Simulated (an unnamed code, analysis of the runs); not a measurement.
# linear Fe chain: one bond drawn out, part 3 of 5

Wanted: the passage from contact to tunnelling in a linear Fe chain.

unnamed code; DFT PBE, plane waves, PAW; relaxation of a chain's period (the session's first sound run).

So far, conductance of the junction (G₀): step 4 (transmission, stretch of the bond -0.2 Å, k-mesh 1×1×5) 2.52.

## Step 5: Transmission between the leads, stretch of the bond 0.3 Å, k-mesh 1×1×5

Level of this step: DFT PBE, plane waves, PAW; transmission of a junction in a chain (unnamed code).

The bond is now opened by 0.3 Å, the other bonds kept.

The cell differs from the one that the last finished run ended in (c 26.991 → 27.491 Å).

File input.yaml:

```yaml
crystal:
  lattice:
    - [7.5, 0.0, 0.0]
    - [0.0, 7.5, 0.0]
    - [0.0, 0.0, 27.4913992144]
  atoms:
    - { symbol: Fe, position: [0.5, 0.5, 0.0], spin: 2.95 }
    - { symbol: Fe, position: [0.5, 0.5, 0.082423958], spin: 2.95 }
    - { symbol: Fe, position: [0.5, 0.5, 0.164847916], spin: 2.95 }
    - { symbol: Fe, position: [0.5, 0.5, 0.247271874], spin: 2.95 }
    - { symbol: Fe, position: [0.5, 0.5, 0.329695832], spin: 2.95 }
    - { symbol: Fe, position: [0.5, 0.5, 0.41211979], spin: 2.95 }
    - { symbol: Fe, position: [0.5, 0.5, 0.505456252], spin: 2.95 }
    - { symbol: Fe, position: [0.5, 0.5, 0.58788021], spin: 2.95 }
    - { symbol: Fe, position: [0.5, 0.5, 0.670304168], spin: 2.95 }
    - { symbol: Fe, position: [0.5, 0.5, 0.752728126], spin: 2.95 }
    - { symbol: Fe, position: [0.5, 0.5, 0.835152084], spin: 2.95 }
    - { symbol: Fe, position: [0.5, 0.5, 0.917576042], spin: 2.95 }
magnetization:
  spin_polarized: true
kpoints:
  mp_grid: { grid: [1, 1, 5] }
scf:
  occupations: { method: fermi_dirac, width: 0.05 }
hamiltonian:
  xc: pbe
output:
  transmission:
    e_range: [-2, 2]
    de: 0.035
    kmesh: [1, 1]
    reduced_basis: true
    leads: [[11, 0]]
  dos: { projected: true, e_range: [-4, 3] }
  write_potential: true
  write_density: true
  volumetric_format: npy
```

Launch:

```sh
> dft run input.yaml --threads 4 --pin off --max-ram 8192MiB --backend cpu --events-out ev --progress --plain --runs-dir out
```

Numbers of over 12 decimals in the logs are rounded to 6 here.

Output:

```text
[...]
Crystal: 12 atoms, lattice volume = 1546.391 Å³
Basis set: ecut = 420 eV, 30267 PW (Γ)
Bands: 137, of which v1, the nominal top of the filled ones, is band 96 counted from 1 (95 counted from 0)
Symmetry: 16 space group operations
[...]
k-points: 3 of 5
[...]
Starting moments: Σ|m| = 35.4 μB on 12 of 12 sites
[...]
SCF iter   1: F=—  HF=-53717.426027 eV  |F-HF|=—  |Δ(HF+E_count)|=         —  Δρ=3.18e-2 (↑3.18e-2 ↓2.16e-2)  dr2=1.77e1  dr2_m=7.21e0  M=41.235 μB ∫|m|=41.343 μB  β_m=0.30  ethr=3.10e-3  ⟨swp⟩=7.5  Hψ=3170  notcnv=0  defer=35
[...]
SCF iter  16: F=-53727.189911 eV  HF=-53727.189911 eV  |F-HF|=5.69e-9  |Δ(HF+E_count)|=   1.28e-9  Δρ=1.01e-6 (↑1.24e-7 ↓1.01e-6)  dr2=1.03e-8  dr2_m=3.92e-9  M=39.971 μB ∫|m|=40.223 μB  ethr=2.89e-11  ⟨swp⟩=13.3  Hψ=3803  notcnv=0
SCF 1 converged in 16 iterations: F = -53727.189911 eV  dr2 = 1.03e-8
[...]
transmission: 70 of 420 steps passed
transmission: 105 of 420 steps passed
[...]
transmission: 420 of 420 steps passed
Symmetry: 8 space group operations
[...]
SCF iter   4: F=—  HF=-53727.190028 eV  |F-HF|=—  |Δ(HF+E_count)|=   1.58e-3  Δρ=4.11e-4 (↑2.99e-5 ↓4.11e-4)  dr2=8.77e-3  dr2_m=5.27e-4  M=39.971 μB ∫|m|=40.223 μB  ethr=5.21e-7  ⟨swp⟩=1.0  Hψ=1675  notcnv=0
[...]
SCF converged after 16 iterations
Magnetization: 39.9705 μB (115.9853 up, 76.0147 down)
Absolute magnetization: 40.2225 μB (∫|ρ↑−ρ↓|, with the PAW one-centre terms)
[...]
Per-site moments (μB) at R_I (Å): [(2.969115, 0.934704), (2.959546, 0.934704), (2.974834, 0.934704), (2.957924, 0.934704), (2.967465, 0.934704), (3.026676, 0.934704), (3.026676, 0.934704), (2.967465, 0.934704), (2.957924, 0.934704), (2.974834, 0.934704), (2.959546, 0.934704), (2.969115, 0.934704)]
Free energy (F): -53727.189911 eV
[...]
Internal energy: -53726.956904 eV  (E = F + TS)
E sigma→0 (E₀):  -53727.073407 eV
Entropy (-TS):   -0.233008 eV (-19.417 meV/atom)
Fermi energy:    -1.888789 eV
[...]
--- Band table (eV; the first three rows and the last of 6) ---
  k-point 0 ↑: bands = [... 92 lower, -4.3591, -4.3439, -4.3435, -4.3435, -3.9976, -3.9881, -3.8581, -3.8581, ... 37 higher]
  k-point 1 ↑: bands = [... 92 lower, -4.3077, -4.2950, -4.2701, -4.2701, -4.0842, -3.9290, -3.9290, -3.8952, ... 37 higher]
  k-point 2 ↑: bands = [... 92 lower, -4.2456, -4.1778, -4.1655, -4.1655, -4.1346, -4.0352, -4.0352, -3.9365, ... 37 higher]
  k-point 2 ↓: bands = [... 92 lower, -1.3354, -1.3316, -1.2603, -1.2331, -1.1849, -1.1566, -1.1566, -1.1433, ... 37 higher]
--- Transmission ---
  basis      : 497 plane waves across, 35 finite elements along
  points     : 1, standing for a mesh of 1 x 1
[...]
filled         : 10.0 meV over the level at which it is neutral
    channels       : 1.000000e0 up, 5.000000e0 down
[...]
junction   : crystal 0 to crystal 0, -0.43 to 24.79 Å
    transmission   : 9.984764e-1 up, 3.727081e0 down
[...]
conductance    : 3.2132e14 S/m² at 300 K (3.2088e14 on every other energy)
[...]
resistance     : 2.1746e-5 Ω µm² beyond half of each lead's own
```

Elapsed: 4.1 min, on 4 threads of Arm Neoverse V2, shared host; peak memory 4.5 GiB; 15 min of CPU time.

Numbers from this step:

```yaml
energy_at_zero_smearing: -53727.0734 eV
total_moment: 39.97 μB
absolute_moment: 40.22 μB
transmission_at_the_energy_nearest_the_fermi_level_spin_up: 0.9985
transmission_at_the_energy_nearest_the_fermi_level_spin_down: 3.727
step_of_the_lead_s_hamiltonian: 9 meV
conductance_of_the_lead_as_this_run_defines_it: 2.999 G₀
conductance_of_the_junction: 2.333 G₀
```

Transmission against energy, zero at the Fermi level:

```
energy (eV)  spin up  spin down
     -2.000     2.95      0.954
     -1.510     2.55      0.964
     -0.985    1.000       1.85
     -0.495    1.000       3.01
     -0.005    0.998       3.73
      0.485    0.999       4.19
      1.010        1       3.59
      1.500     2.82       3.29
```

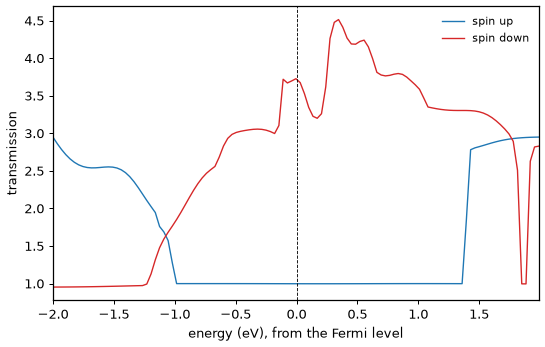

Transmission, plotted against energy.

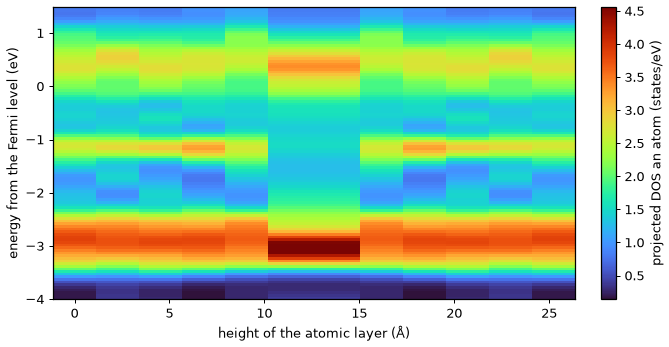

Projected DOS an atom over height of the atomic layer and energy from the Fermi level. Layers: Fe Fe Fe Fe Fe Fe Fe Fe Fe Fe Fe Fe (hydrogen named only where alone); broadened by a Gaussian of 0.15 eV, since few k-points sample the long cell.

Site moment by atom:

```
atom  site moment (μB)
 Fe1              2.97
 Fe2              2.96
 Fe3              2.97
 Fe4              2.96
 Fe5              2.97
 Fe6              3.03
 Fe7              3.03
 Fe8              2.97
 Fe9              2.96
Fe10              2.97
Fe11              2.96
Fe12              2.97
```

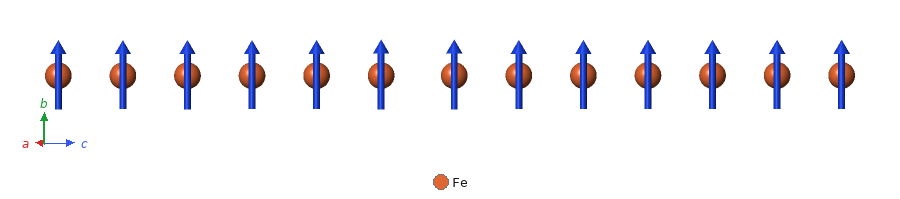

Site moment as arrows, the longest 3.03 μB. Up and down stand for the sign. Arrows give size and sign along the axis of quantisation, drawn up and down the page. Some periodic images of atoms are drawn too.

The conductance is 2.33 G₀, with 1 spin-up and 5 spin-down channels open in the lead. The conductance is 0.93 times that of the last run that gave one. The lead's Hamiltonian steps by 9.0 meV, which the program lets pass, though it counts in the error estimate.

## Step 6: Conductance and thermopower from T(E)

This step: Landauer integrals over the computed T(E), interpolated linearly between its energies (analysis of the runs above).

Conductance and thermopower are moments of T(E) over the thermal window; sliding the window along E stands for a gate that leaves T(E) rigid.

Numbers from this step:

- conductance at 300 K, interpolated from T(E): 2.330 G₀
- thermopower at 300 K: 1.521 μV/K
- Lorenz number over L0: 0.9700
- spin polarisation of the transmission: -57.68 %

T(E) held rigid; rough near sharp steps of T(E). Conductance at 300 K against shift of the leads' level:

```
shift of the leads' level (eV)  conductance at 300 K (G₀)
                         -1.50                       1.75
                         -1.25                       1.59
                         -1.00                       1.51
                         -0.75                       1.72
                         -0.50                       2.00
                         -0.25                       2.02
                          0.00                       2.33
                          0.25                       2.42
                          0.50                       2.60
                          0.75                       2.39
                          1.00                       2.29
                          1.25                       2.16
                          1.50                       3.03
```

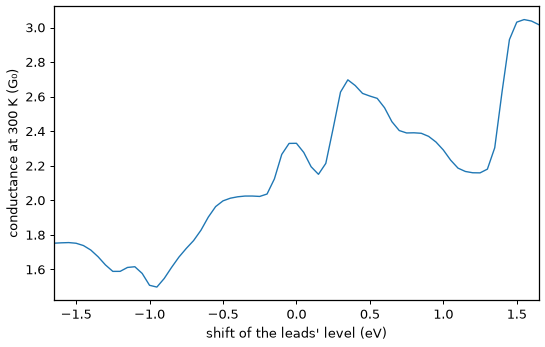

Conductance at 300 K against shift of the leads' level.

T(E) held rigid; rough near sharp steps of T(E). The thermopower at 300 K by shift of the leads' level:

```
shift of the leads' level (eV)  thermopower at 300 K (μV/K)
                         -1.50                        0.715
                         -1.25                         1.83
                         -1.00                         4.09
                         -0.75                        -4.06
                         -0.50                        -1.75
                         -0.25                       -0.408
                          0.00                         1.52
                          0.25                        -13.0
                          0.50                        0.702
                          0.75                        0.388
                          1.00                         3.34
                          1.25                       -0.800
                          1.50                        -2.64
```

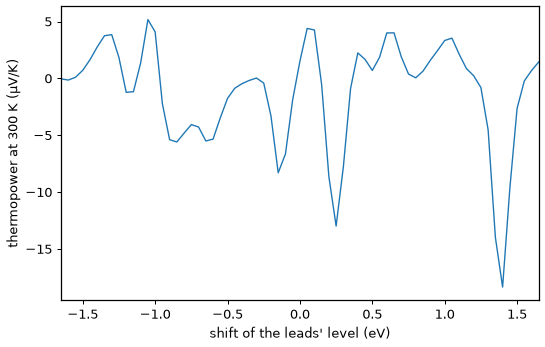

Thermopower at 300 K against shift of the leads' level.

The two levels move by half the bias each and T(E) is held rigid. Current from the zero-bias T(E) against bias:

```
bias (V)  current from the zero-bias T(E) (μA)
   0.000                                     0
   0.100                                  18.0
   0.200                                  35.6
   0.300                                  52.5
   0.400                                  68.9
   0.500                                  85.7
   0.600                                   103
   0.700                                   122
   0.800                                   140
   0.900                                   158
   1.000                                   176
   1.100                                   193
   1.200                                   211
   1.300                                   228
   1.400                                   244
   1.500                                   260
   1.600                                   276
   1.700                                   292
   1.800                                   307
   1.900                                   322
   2.000                                   337
```

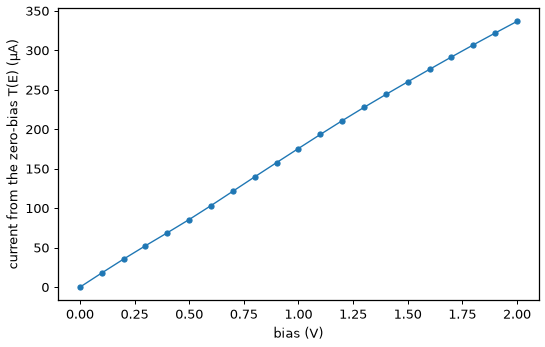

Current from the zero-bias T(E), plotted against bias.

By hand, Mott's formula: S = −(π²k²T/3e) d ln T/dE, and π²k²T/3e = 7.33 μV/K × eV at 300 K. The computed T is 4.67 at -0.075 eV and 4.53 at +0.065 eV (both spins added), so d ln T/dE ≈ -0.223 per eV and S ≈ 1.63 μV/K, against 1.52 from the integrals.

The thermopower is 1.52 μV/K. The Lorenz ratio is 0.97, where the Wiedemann-Franz law gives 1. Moving the level by up to 0.1 eV either way gives -6.6 to 4.4 μV/K.

## Step 7: Transmission between the leads, stretch of the bond 0.7 Å, k-mesh 1×1×5

This step: DFT PBE, plane waves, PAW; transmission of a junction in a chain (unnamed code).

The bond is now opened by 0.7 Å, the other bonds kept.

The cell differs from the one that the last finished run ended in (c 27.491 → 27.891 Å).

input.yaml, the sections that differ from step 5:

```yaml
crystal:
  lattice:
    - [7.5, 0.0, 0.0]
    - [0.0, 7.5, 0.0]
    - [0.0, 0.0, 27.8913992144]
  atoms:
    - { symbol: Fe, position: [0.5, 0.5, 0.0], spin: 2.95 }
    - { symbol: Fe, position: [0.5, 0.5, 0.081241888], spin: 2.95 }
    - { symbol: Fe, position: [0.5, 0.5, 0.162483776], spin: 2.95 }
    - { symbol: Fe, position: [0.5, 0.5, 0.243725664], spin: 2.95 }
    - { symbol: Fe, position: [0.5, 0.5, 0.324967552], spin: 2.95 }
    - { symbol: Fe, position: [0.5, 0.5, 0.406209441], spin: 2.95 }
    - { symbol: Fe, position: [0.5, 0.5, 0.512548671], spin: 2.95 }
    - { symbol: Fe, position: [0.5, 0.5, 0.593790559], spin: 2.95 }
    - { symbol: Fe, position: [0.5, 0.5, 0.675032448], spin: 2.95 }
    - { symbol: Fe, position: [0.5, 0.5, 0.756274336], spin: 2.95 }
    - { symbol: Fe, position: [0.5, 0.5, 0.837516224], spin: 2.95 }
    - { symbol: Fe, position: [0.5, 0.5, 0.918758112], spin: 2.95 }
# magnetization, kpoints, scf, hamiltonian, output: as in step 5
```

Output:

```text
[...]
Crystal: 12 atoms, lattice volume = 1568.891 Å³
Basis set: ecut = 420 eV, 30733 PW (Γ)
Bands: 137, of which v1, the nominal top of the filled ones, is band 96 counted from 1 (95 counted from 0)
Symmetry: 16 space group operations
[...]
k-points: 3 of 5
[...]
Starting moments: Σ|m| = 35.4 μB on 12 of 12 sites
[...]
filled         : 13.5 meV over the level at which it is neutral
    channels       : 1.000000e0 up, 5.000000e0 down
[...]
junction   : crystal 0 to crystal 0, -0.43 to 25.19 Å
    transmission   : 9.603786e-1 up, 1.987279e0 down
[...]
conductance    : 1.9639e14 S/m² at 300 K (1.9530e14 on every other energy)
[...]
resistance     : 5.3121e-4 Ω µm² beyond half of each lead's own
[key lines of the parts left out:]
SCF converged after 17 iterations
Magnetization: 40.1090 μB (116.0545 up, 75.9455 down)
Free energy (F): -53726.923356 eV
Fermi energy:    -1.913386 eV
```

Run time: 3.2 min. Hardware: 4 threads; peak memory 4.5 GiB.

The conductance is 1.43 G₀, with 1 spin-up and 5 spin-down channels open in the lead. The conductance is 0.61 times that of the last run that gave one. The lead's Hamiltonian steps by 17.6 meV, which the program lets pass, though it counts in the error estimate.

## Step 8: Transmission between the leads, stretch of the bond 1.2 Å, k-mesh 1×1×5

The bond is now opened by 1.2 Å, the other bonds kept.

The cell differs from the one that the last finished run ended in (c 27.891 → 28.391 Å).

input.yaml, the sections that differ from step 7:

```yaml
crystal:
  lattice:
    - [7.5, 0.0, 0.0]
    - [0.0, 7.5, 0.0]
    - [0.0, 0.0, 28.3913992144]
  atoms:
    - { symbol: Fe, position: [0.5, 0.5, 0.0], spin: 2.95 }
    - { symbol: Fe, position: [0.5, 0.5, 0.07981114], spin: 2.95 }
    - { symbol: Fe, position: [0.5, 0.5, 0.15962228], spin: 2.95 }
    - { symbol: Fe, position: [0.5, 0.5, 0.23943342], spin: 2.95 }
    - { symbol: Fe, position: [0.5, 0.5, 0.31924456], spin: 2.95 }
    - { symbol: Fe, position: [0.5, 0.5, 0.399055699], spin: 2.95 }
    - { symbol: Fe, position: [0.5, 0.5, 0.521133161], spin: 2.95 }
    - { symbol: Fe, position: [0.5, 0.5, 0.600944301], spin: 2.95 }
    - { symbol: Fe, position: [0.5, 0.5, 0.68075544], spin: 2.95 }
    - { symbol: Fe, position: [0.5, 0.5, 0.76056658], spin: 2.95 }
    - { symbol: Fe, position: [0.5, 0.5, 0.84037772], spin: 2.95 }
    - { symbol: Fe, position: [0.5, 0.5, 0.92018886], spin: 2.95 }
# magnetization, kpoints, scf, hamiltonian, output: as in step 7
```

Output:

```text
[...]
Crystal: 12 atoms, lattice volume = 1597.016 Å³
Basis set: ecut = 420 eV, 31255 PW (Γ)
Bands: 137, of which v1, the nominal top of the filled ones, is band 96 counted from 1 (95 counted from 0)
Symmetry: 16 space group operations
[...]
k-points: 3 of 5
[...]
Starting moments: Σ|m| = 35.4 μB on 12 of 12 sites
[...]
filled         : 19.5 meV over the level at which it is neutral
    channels       : 1.000000e0 up, 5.000000e0 down
[...]
junction   : crystal 0 to crystal 0, -0.43 to 25.69 Å
    transmission   : 7.915796e-1 up, 9.693435e-1 down
[...]
conductance    : 1.1907e14 S/m² at 300 K (1.1852e14 on every other energy)
[...]
resistance     : 2.9261e-3 Ω µm² beyond half of each lead's own
[key lines of the parts left out:]
SCF converged after 17 iterations
Magnetization: 40.1092 μB (116.0546 up, 75.9454 down)
Free energy (F): -53726.613601 eV
Fermi energy:    -1.935566 eV
```

The job ended after 3 min (4 threads; peak memory 5.4 GiB).

Transmission against energy, zero at the Fermi level:

```
energy (eV)  spin up  spin down
     -2.000    0.889      0.319
     -1.790    0.886      0.335
     -1.615    0.890      0.357
     -1.405    0.941      0.401
     -1.370    0.943      0.410
     -1.195    0.926      0.461
     -0.985    0.879      0.539
     -0.810    0.877      0.628
     -0.600    0.857      0.783
     -0.390    0.827      0.826
     -0.215    0.804      0.846
     -0.005    0.792      0.969
      0.205    0.800      0.920
      0.415    0.828       1.11
      0.590    0.861       1.16
      0.800    0.902       1.24
      1.010    0.938       1.26
      1.185    0.959       1.29
      1.395    0.976       1.37
      1.605     1.51       1.44
      1.745     1.75       1.46
      1.815     1.86       1.25
```

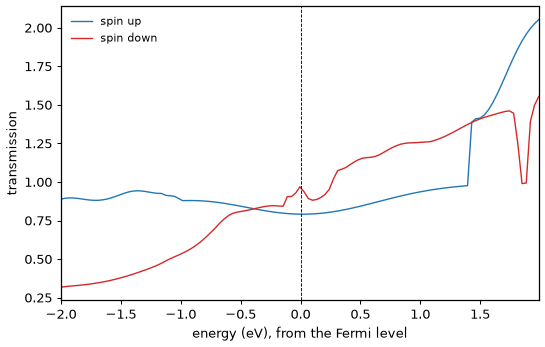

Transmission against energy.

The conductance is 0.864 G₀, with 1 spin-up and 5 spin-down channels open in the lead. The conductance is 0.61 times that of the last run that gave one. The lead's Hamiltonian steps by 28.7 meV, which the program calls too much for a lead.

## Step 9: The open system, stretch of the bond 1.8 Å, k-mesh 1×1×5

The bond is now opened by 1.8 Å, the other bonds kept.

The cell differs from the one that the last finished run ended in (c 28.391 → 28.991 Å).

File input.yaml:

```yaml
crystal:
  lattice:
    - [7.5, 0.0, 0.0]
    - [0.0, 7.5, 0.0]
    - [0.0, 0.0, 28.9913992144]
  atoms:
    - { symbol: Fe, position: [0.5, 0.5, 0.0], spin: 2.95 }
    - { symbol: Fe, position: [0.5, 0.5, 0.078159385], spin: 2.95 }
    - { symbol: Fe, position: [0.5, 0.5, 0.15631877], spin: 2.95 }
    - { symbol: Fe, position: [0.5, 0.5, 0.234478155], spin: 2.95 }
    - { symbol: Fe, position: [0.5, 0.5, 0.31263754], spin: 2.95 }
    - { symbol: Fe, position: [0.5, 0.5, 0.390796925], spin: 2.95 }
    - { symbol: Fe, position: [0.5, 0.5, 0.53104369], spin: 2.95 }
    - { symbol: Fe, position: [0.5, 0.5, 0.609203075], spin: 2.95 }
    - { symbol: Fe, position: [0.5, 0.5, 0.68736246], spin: 2.95 }
    - { symbol: Fe, position: [0.5, 0.5, 0.765521845], spin: 2.95 }
    - { symbol: Fe, position: [0.5, 0.5, 0.84368123], spin: 2.95 }
    - { symbol: Fe, position: [0.5, 0.5, 0.921840615], spin: 2.95 }
magnetization:
  spin_polarized: true
kpoints:
  mp_grid: { grid: [1, 1, 5] }
scf:
  occupations: { method: fermi_dirac, width: 0.05 }
hamiltonian:
  xc: pbe
output:
  transmission:
    e_range: [-2, 2]
    de: 0.035
    kmesh: [1, 1]
    reduced_basis: true
    leads: [[11, 0]]
  dos: { projected: true, e_range: [-4, 3] }
  write_potential: true
  write_density: true
  volumetric_format: npy
  elf: true
```

Output:

```text
[...]
Crystal: 12 atoms, lattice volume = 1630.766 Å³
Basis set: ecut = 420 eV, 31825 PW (Γ)
Bands: 137, of which v1, the nominal top of the filled ones, is band 96 counted from 1 (95 counted from 0)
Symmetry: 16 space group operations
[...]
k-points: 3 of 5
[...]
Starting moments: Σ|m| = 35.4 μB on 12 of 12 sites
[...]
filled         : 24.5 meV over the level at which it is neutral
    channels       : 1.000000e0 up, 5.000000e0 down
[...]
junction   : crystal 0 to crystal 0, -0.43 to 26.29 Å
    transmission   : 4.714463e-1 up, 4.046692e-1 down
[...]
conductance    : 6.0203e13 S/m² at 300 K (6.0121e13 on every other energy)
[...]
resistance     : 1.0899e-2 Ω µm² beyond half of each lead's own
[key lines of the parts left out:]
SCF converged after 18 iterations
Magnetization: 40.0470 μB (116.0235 up, 75.9765 down)
Free energy (F): -53726.392545 eV
Fermi energy:    -1.956878 eV
```

Run time: 3.3 min. Hardware: 4 threads; peak memory 5.5 GiB.

The conductance is 0.437 G₀, with 1 spin-up and 5 spin-down channels open in the lead. The conductance is 0.51 times that of the last run that gave one. The lead's Hamiltonian steps by 40.0 meV, which the program calls too much for a lead.

(Continued in part 4 of 5.)

[Logs are printed without paths, hosts, clocks, repeated set-up lines and the standing remarks that a program may print on its own settings, such as how far it seeks lower states.]

[Hosts, paths, dates, database ids (printed as entryN), source tags and the programs' standing remarks are cut or masked in the printed files.]
